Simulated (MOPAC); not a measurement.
## Geometry relaxation, with input and output: SiI4 (charge +1) (part 2 of 2)

Continued. System: SiI4, charge +1, multiplicity 2. Method: AM1, unrestricted (MOPAC 23.2.5). The starting geometry was optimised with AM1.

Geometry of the input (Å):
```
I  -1.1784  0.0185  2.1233
Si -0.0056  -0.0006  0.0011
I  2.0491  -1.2684  0.2253
I  -1.4087  -1.0283  -1.6885
I  0.5165  2.2742  -0.6562
```

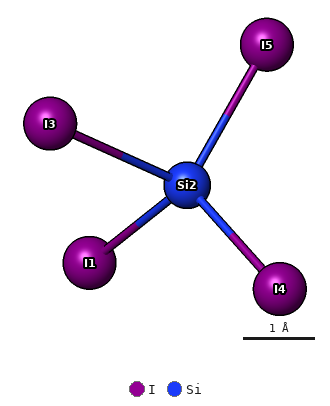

*The geometry at step 21 of the log (ball-and-stick view, seen at a tilt; atoms are numbered from 1 in the order of the input).*

### What the program printed, continued
```
  ATOM NO.   TYPE          CHARGE      No. of ELECS.   s-Pop       p-Pop
    1          I           0.278618        6.7214     1.98676     4.73462
    2         Si          -0.026666        4.0267     0.98428     3.04239
    3          I           0.278503        6.7215     1.98676     4.73474
    4          I           0.234809        6.7652     1.98760     4.77759
    5          I           0.234736        6.7653     1.98761     4.77765
 DIPOLE           X         Y         Z       TOTAL
 POINT-CHG.     0.272    -0.386     0.730     0.870
 HYBRID         0.180    -0.257     0.480     0.574
 SUM            0.452    -0.644     1.211     1.444

          ATOMIC ORBITAL ELECTRON POPULATIONS

     Atom    s        px        py        pz
    1  I   1.98676   1.62228   1.82770   1.28464
    2 Si   0.98428   0.96176   1.10181   0.97882
    3  I   1.98676   1.51214   1.76458   1.45802
    4  I   1.98760   1.57804   1.67970   1.51985
    5  I   1.98761   1.85383   1.01104   1.91279

                    (SZ)    =    0.500000
                    (S**2)  =    1.152033

          ATOMIC ORBITAL SPIN POPULATIONS

    Atom   Total    s     px     py     pz
         Atomic
    1  I  0.8766  0.001  0.366  0.126  0.384
    2 Si -0.9213 -0.202 -0.281 -0.187 -0.251
    3  I  0.8761  0.001  0.371  0.129  0.375
    4  I  0.0842 -0.005  0.021  0.041  0.026
    5  I  0.0845 -0.005 -0.021  0.144 -0.034

 *                    *
 * JOB ENDED NORMALLY *
 *                    *

 TOTAL JOB TIME:             0.25 SECONDS

 == MOPAC DONE ==
```

### Trajectory as extended XYZ (Å, eV, eV/Å), 20 of the 41 frames kept, from step=0 to step=40
```
5
Properties=species:S:1:pos:R:3:forces:R:3 step=0 energy=10.02781
I    -1.1784    0.0185    2.1233    0.1570  -0.0683  -0.0507
Si   -0.0056   -0.0006    0.0011   -1.5628   0.9678  -0.2783
I     2.0491   -1.2684    0.2253    1.1713  -0.7246   0.1632
I    -1.4087   -1.0283   -1.6885    0.1630  -0.0053   0.1086
I     0.5165    2.2742   -0.6562    0.0715  -0.1696   0.0572
5
Properties=species:S:1:pos:R:3:forces:R:3 step=2 energy=9.89832
I    -1.1725    0.0120    2.1100   -0.0764  -0.0753   0.4344
Si   -0.0821    0.0741    0.0049   -0.1959  -0.0802  -0.5091
I     2.0917   -1.3113    0.2385   -0.0767   0.0668   0.0049
I    -1.4147   -1.0340   -1.6862    0.1851   0.0056   0.0970
I     0.5101    2.2943   -0.6602    0.1640   0.0831  -0.0271
5
Properties=species:S:1:pos:R:3:forces:R:3 step=4 energy=9.87976
I    -1.1712    0.0054    2.1352    0.1320  -0.0547  -0.0167
Si   -0.1013    0.0772   -0.0216   -0.1414   0.0321   0.0413
I     2.0884   -1.3113    0.2431   -0.1769   0.1293  -0.0068
I    -1.4117   -1.0383   -1.6963    0.0715  -0.0694  -0.0264
I     0.5180    2.3037   -0.6674    0.1148  -0.0373   0.0086
5
Properties=species:S:1:pos:R:3:forces:R:3 step=6 energy=9.85138
I    -1.1289   -0.0241    2.1700   -0.0222  -0.0186   0.0820
Si   -0.1913    0.1114   -0.0260    0.0037  -0.0009  -0.0865
I     2.0110   -1.2443    0.2432    0.0170  -0.0120   0.0209
I    -1.3930   -1.0742   -1.7267   -0.0132  -0.0064  -0.0055
I     0.5768    2.2859   -0.6698    0.0148   0.0379  -0.0109
5
Properties=species:S:1:pos:R:3:forces:R:3 step=8 energy=9.85057
I    -1.1265   -0.0272    2.1758    0.0152  -0.0103  -0.0147
Si   -0.1960    0.1138   -0.0314    0.0069   0.0025   0.0005
I     2.0089   -1.2433    0.2463   -0.0088   0.0031   0.0177
I    -1.3939   -1.0761   -1.7306   -0.0125  -0.0011  -0.0020
I     0.5796    2.2889   -0.6722   -0.0009   0.0058  -0.0016
5
Properties=species:S:1:pos:R:3:forces:R:3 step=11 energy=9.84977
I    -1.1103   -0.0423    2.1666   -0.0065  -0.0034   0.0331
Si   -0.1970    0.1212   -0.0435    0.0037  -0.0097  -0.0322
I     1.9999   -1.2380    0.2661    0.0107  -0.0099   0.0123
I    -1.4043   -1.0761   -1.7308   -0.0024   0.0114  -0.0046
I     0.5833    2.2951   -0.6770   -0.0054   0.0116  -0.0086
5
Properties=species:S:1:pos:R:3:forces:R:3 step=13 energy=9.84947
I    -1.1017   -0.0511    2.1625    0.0062   0.0019   0.0081
Si   -0.1932    0.1232   -0.0522   -0.0055  -0.0057  -0.0035
I     1.9986   -1.2389    0.2805    0.0009  -0.0044   0.0058
I    -1.4121   -1.0729   -1.7319    0.0082   0.0144  -0.0055
I     0.5820    2.3007   -0.6821   -0.0098  -0.0061  -0.0049
5
Properties=species:S:1:pos:R:3:forces:R:3 step=15 energy=9.84931
I    -1.1003   -0.0517    2.1658    0.0168   0.0022  -0.0175
Si   -0.1926    0.1210   -0.0514   -0.0056   0.0012   0.0154
I     2.0001   -1.2406    0.2837   -0.0087   0.0009   0.0042
I    -1.4119   -1.0684   -1.7352    0.0068   0.0080  -0.0030
I     0.5786    2.2995   -0.6856   -0.0093  -0.0123   0.0008
5
Properties=species:S:1:pos:R:3:forces:R:3 step=17 energy=9.84899
I    -1.0828   -0.0633    2.1678    0.0043   0.0021  -0.0012
Si   -0.1954    0.1212   -0.0554    0.0051   0.0010  -0.0013
I     1.9937   -1.2384    0.3050   -0.0082  -0.0046   0.0006
I    -1.4163   -1.0565   -1.7448    0.0028  -0.0044  -0.0020
I     0.5732    2.2970   -0.6974   -0.0040   0.0060   0.0039
5
Properties=species:S:1:pos:R:3:forces:R:3 step=19 energy=9.84923
I    -1.0478   -0.0884    2.1516    0.0137   0.0064  -0.0003
Si   -0.1899    0.1321   -0.0832   -0.0238  -0.0119   0.0042
I     1.9769   -1.2373    0.3474   -0.0114  -0.0038  -0.0052
I    -1.4358   -1.0553   -1.7492    0.0341   0.0227   0.0051
I     0.5719    2.3146   -0.7063   -0.0126  -0.0133  -0.0039
5
Properties=species:S:1:pos:R:3:forces:R:3 step=21 energy=9.84870
I    -1.0654   -0.0747    2.1623    0.0060   0.0035   0.0014
Si   -0.1940    0.1254   -0.0670   -0.0039  -0.0009  -0.0017
I     1.9852   -1.2380    0.3251   -0.0064  -0.0075  -0.0010
I    -1.4239   -1.0541   -1.7488    0.0119   0.0033   0.0002
I     0.5712    2.3036   -0.7027   -0.0076   0.0015   0.0011
5
Properties=species:S:1:pos:R:3:forces:R:3 step=23 energy=9.84777
I    -1.0098   -0.0996    2.1645    0.0153  -0.0082  -0.0158
Si   -0.1985    0.1295   -0.0873    0.0225   0.0104   0.0084
I     1.9585   -1.2435    0.3823   -0.0370   0.0073   0.0008
I    -1.4305   -1.0329   -1.7752    0.0002  -0.0169  -0.0008
I     0.5510    2.3109   -0.7260   -0.0010   0.0075   0.0073
5
Properties=species:S:1:pos:R:3:forces:R:3 step=25 energy=9.83645
I    -0.9338   -0.1394    2.1480    0.0842  -0.0440  -0.0178
Si   -0.2030    0.1478   -0.1290    0.0203   0.0051  -0.0253
I     1.9068   -1.2372    0.4531   -0.0879   0.0155   0.0661
I    -1.4467   -1.0302   -1.7943   -0.0043   0.0010  -0.0118
I     0.5451    2.3331   -0.7417   -0.0123   0.0223  -0.0112
5
Properties=species:S:1:pos:R:3:forces:R:3 step=27 energy=9.58620
I    -0.6789   -0.2661    2.1144    0.5008  -0.2591  -0.1093
Si   -0.2324    0.1970   -0.2365    0.2725  -0.1268  -0.1529
I     1.7188   -1.2038    0.6709   -0.6723   0.2745   0.3238
I    -1.4783   -1.0116   -1.8698   -0.0621   0.0182  -0.0280
I     0.5236    2.3845   -0.7998   -0.0389   0.0931  -0.0337
5
Properties=species:S:1:pos:R:3:forces:R:3 step=29 energy=9.45481
I    -0.5745   -0.3202    2.0990   -0.1357  -0.0151   0.2894
Si   -0.2022    0.1969   -0.2947    0.0889   0.0067  -0.3095
I     1.6282   -1.1785    0.7600    0.1314  -0.0970   0.0210
I    -1.4978   -1.0055   -1.8968   -0.0344   0.0424   0.0175
I     0.5151    2.4073   -0.8191   -0.0503   0.0630  -0.0184
5
Properties=species:S:1:pos:R:3:forces:R:3 step=32 energy=9.44173
I    -0.5756   -0.3136    2.1004   -0.0095   0.0001  -0.0029
Si   -0.1402    0.1749   -0.3242    0.0188  -0.0117   0.0035
I     1.6425   -1.2113    0.7875   -0.0066   0.0056  -0.0082
I    -1.5068   -0.9827   -1.8996    0.0000   0.0047   0.0098
I     0.4816    2.4211   -0.8314   -0.0027   0.0012  -0.0022
5
Properties=species:S:1:pos:R:3:forces:R:3 step=34 energy=9.44144
I    -0.5784   -0.3142    2.0945   -0.0017  -0.0022   0.0020
Si   -0.1233    0.1689   -0.3303   -0.0049   0.0154   0.0025
I     1.6466   -1.2148    0.7935    0.0021   0.0001  -0.0043
I    -1.5105   -0.9775   -1.8951    0.0009  -0.0057  -0.0011
I     0.4763    2.4229   -0.8331    0.0037  -0.0076   0.0008
5
Properties=species:S:1:pos:R:3:forces:R:3 step=36 energy=9.44138
I    -0.5789   -0.3147    2.0952   -0.0007  -0.0019   0.0008
Si   -0.1277    0.1712   -0.3290    0.0002   0.0027  -0.0001
I     1.6459   -1.2128    0.7913   -0.0013   0.0002  -0.0013
I    -1.5101   -0.9797   -1.8950    0.0008  -0.0008   0.0018
I     0.4790    2.4225   -0.8322    0.0010  -0.0002  -0.0012
5
Properties=species:S:1:pos:R:3:forces:R:3 step=38 energy=9.44137
I    -0.5797   -0.3158    2.0948   -0.0001  -0.0006  -0.0003
Si   -0.1284    0.1722   -0.3291   -0.0001   0.0002   0.0016
I     1.6457   -1.2115    0.7905   -0.0003  -0.0011  -0.0004
I    -1.5103   -0.9808   -1.8940    0.0008   0.0007   0.0008
I     0.4805    2.4228   -0.8320   -0.0004   0.0008  -0.0018
5
Properties=species:S:1:pos:R:3:forces:R:3 step=40 energy=9.44136
I    -0.5797   -0.3162    2.0950    0.0002  -0.0002   0.0004
Si   -0.1282    0.1725   -0.3286    0.0010   0.0011  -0.0001
I     1.6457   -1.2120    0.7907   -0.0011   0.0001  -0.0005
I    -1.5100   -0.9802   -1.8938   -0.0001  -0.0004   0.0002
I     0.4801    2.4230   -0.8329   -0.0001  -0.0006   0.0000
```

### Key numbers

| quantity | value |
| --- | --- |
| outcome | converged |
| total energy | −53.879792 hartree |
| dispersion energy | 0.000000 hartree |
| heat of formation | 217.72 kcal/mol |
| basis functions | 20 |
| largest force | 0.002 eV/Å |
| ⟨S²⟩ | 1.152 |
| hardware | 1 thread of Arm Neoverse N1, 16 GiB of memory available, shared host |
| peak memory | 0.1 GiB |

### Notes

Also noted for this run: spin contamination. ⟨S²⟩ is 1.15 against 0.75 for a pure state: the solution is spin-contaminated. MOPAC's energies along a path are heats of formation.
